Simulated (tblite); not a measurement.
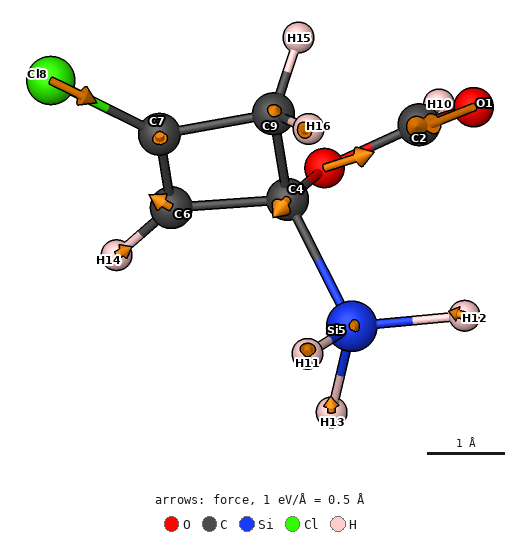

Starting geometry of C5H7ClO2Si with the computed forces as orange arrows. Style: ball-and-stick. Shown at a tilt.

The calculation used GFN2-xTB geometry optimisation, gas phase (tblite 0.8.0). 

**What follows when this structure is relaxed?**

It isn't relaxed: the largest force vector, on an O atom, is 2.39 eV/Å. The final displacements follow the starting forces only in part (cosine between the two patterns 0.36). Over 164 geometry steps the energy falls by 0.474 eV. An O atom moves most after the best rigid fit: 1.96 Å. By element the largest moves are O 1.96 Å, H 0.60 Å, C 0.51 Å, Cl 0.45 Å, Si 0.36 Å. Among the contacts that change: O–Si 3.440 → 2.403 Å, C–Cl 1.773 → 1.701 Å, C–O 1.356 → 1.295 Å, C–Si 1.981 → 1.928 Å. Bond angles that change, for instance: H–Si–H 107.6° → 121.4°, C–Si–H 110.6° → 99.1°, O–C–C 117.5° → 110.8°. Among other motions, torsion angles change about C–O by about 75°.

The GFN2-xTB geometry optimisation behind this (16 atoms in its input) took 1.4 s on one thread of Arm Neoverse V1, with a peak memory of 0.18 GiB. The host was shared with other jobs.
